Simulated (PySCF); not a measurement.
C$_{4}$H$_{5}$BBr$_{2}$Si

```xyz
13

C    -0.9820    2.1549   -0.0677
C    -0.9894    0.9543   -0.0588
C    -0.9162   -0.4661   -0.0427
C    -2.0627   -1.1757   -0.0936
B     0.4712   -1.1440    0.0317
Si    2.1112   -0.0960    0.1049
Br    2.1491    1.2810    1.8896
Br    2.3267    1.2499   -1.6922
H    -0.9846    3.2039   -0.0767
H    -3.0294   -0.6986   -0.1453
H    -2.0518   -2.2527   -0.0849
H     0.5134   -2.3153    0.0419
H     3.4401   -0.6951    0.1761
```

Geometry: GFN2-xTB.

All numbers below come from B3LYP/def2-SVPD, SCF density, gas phase in PySCF 2.14.0.

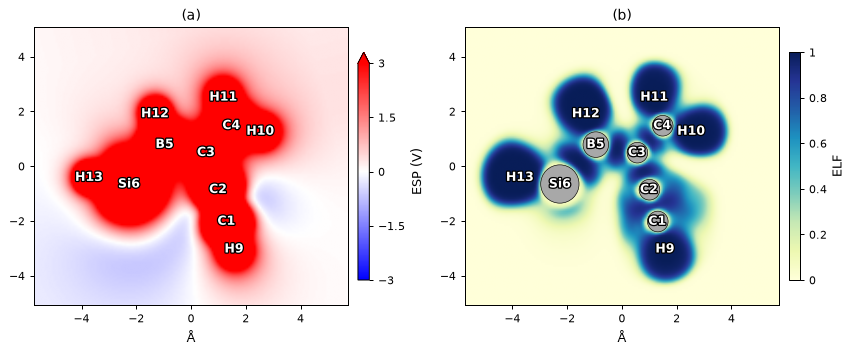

Figure 1. (a) electrostatic potential; (b) electron localisation function on the plane of atoms C3, C4 and H10. Grey discs cover the atomic cores in the ELF map.

What do the fields say about this system?

Answer. The plane passes through C, B, Si and H nuclei. C–C (1.20 Å): the ELF peaks at about 0.85 between the atoms; a short, multiple covalent bond. C–B (1.55 Å): the ELF peaks at about 1 between the atoms: a shared electron pair. Si–B (1.95 Å): the ELF peaks at about 1 between the atoms, as expected for a covalent bond. C–H (1.05 Å): the ELF climbs to about 1 towards the hydrogen, as it does in any bond to H (a covalent bond by its length). C–C (1.35 Å): the ELF peaks at about 0.95 between the atoms (a covalent bond). In this plane, outside the dense part of the molecule, the potential is most negative (−0.6 V) near Br7, which lies off the plane.

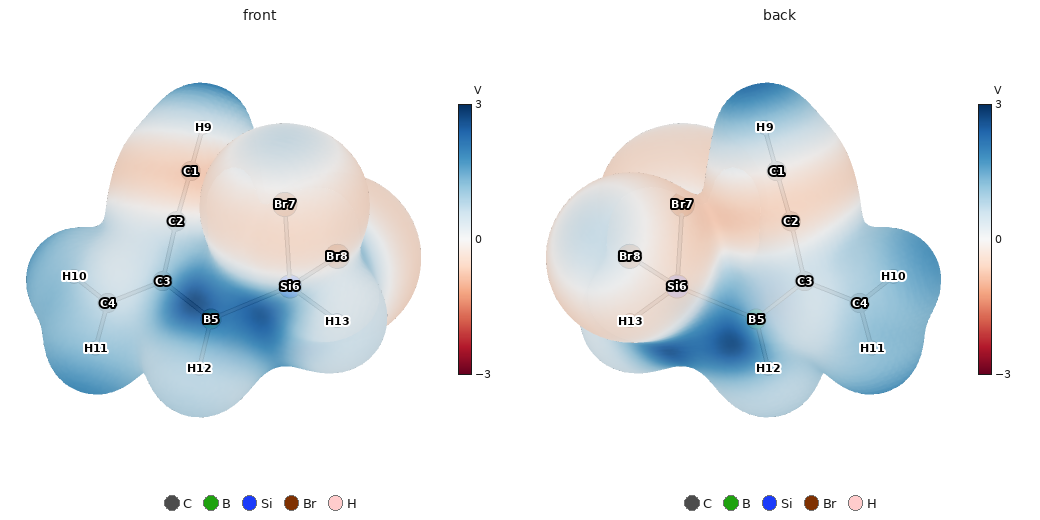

Figure 2. The electrostatic potential painted on the density surface at 0.004 e/bohr³, seen from the front and from behind; red is negative and blue positive.

Which sites attract a positive test charge, and which a negative one?

Answer. A positive charge is drawn to the negative regions and a negative charge to the positive ones. The most negative region (about −0.7 V, or −16 kcal/mol for a unit charge) lies over C1, C2, Br7 and Br8, the most positive (about +2.6 V, or +60 kcal/mol for a unit charge) over B5 and Si6. Br7 shows a σ-hole: about +0.6 V, or +14 kcal/mol for a unit charge at the tip opposite its bond, against about −0.5 V, or −12 kcal/mol for a unit charge on its flanks. Br8 shows a σ-hole: about +0.6 V, or +14 kcal/mol for a unit charge at the tip opposite its bond, against about −0.5 V, or −12 kcal/mol for a unit charge on its flanks.

Cost: the TDDFT B3LYP/def2-SVPD run behind this (13 atoms in its input) needed 84 s of wall time on one thread of Arm Neoverse V2, with a peak memory of 1 GiB. The host was shared with other jobs.
